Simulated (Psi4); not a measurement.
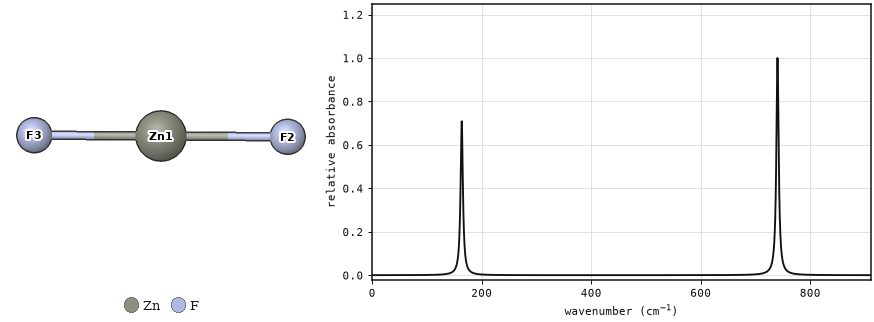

Infrared spectrum of ZnF₂, SMILES [F][Zn][F], singlet. Unscaled harmonic wavenumbers and double-harmonic intensities, PBE/def2-TZVP, Psi4, at a geometry relaxed at this level, isolated molecule. Modes within 2 cm⁻¹ of each other count as one line, with their intensities summed. Lorentzian lines of 5 cm⁻¹ full width. Close modes add up in the curve.

Q: List the modes.

A:
| cm⁻¹ | km/mol |
| --- | --- |
| 163.5 (×2) | 65.0 |
| 578.3 | 0.0 |
| 740.2 | 91.4 |

Time and hardware: the Psi4 run behind this (3 atoms in its input) took 77 s (wall time) on one thread of AMD EPYC 7R43 (Zen 3). The command was `psi4 -i calc.inp -o calc.out -n 1`. The host was shared with other jobs, which can slow a run.
